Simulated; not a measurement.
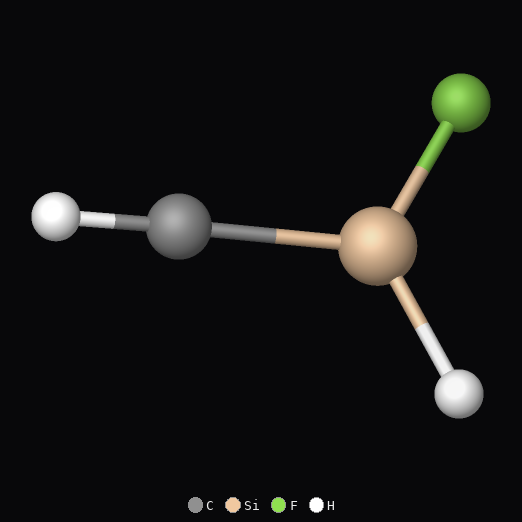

The species has charge +1 and is a spin singlet. The computed structure is the end point of a PBE0-D4/def2-TZVP optimisation. No frequency run is at hand to confirm it as a minimum. Level of theory: RKS PBE0-D4/def2-TZVPP.

Computed properties:

The species is CH2FSi(+).
- HOMO energy (Kohn–Sham orbital): −14.31 eV
- LUMO energy (Kohn–Sham orbital): −11.59 eV
- HOMO–LUMO gap: 2.72 eV

Run time: the PBE0-D4/def2-TZVPP run behind this (5 atoms in its input) took 1.8 s on 2 threads of Arm Neoverse V2. The host was shared, and the program was a development build.
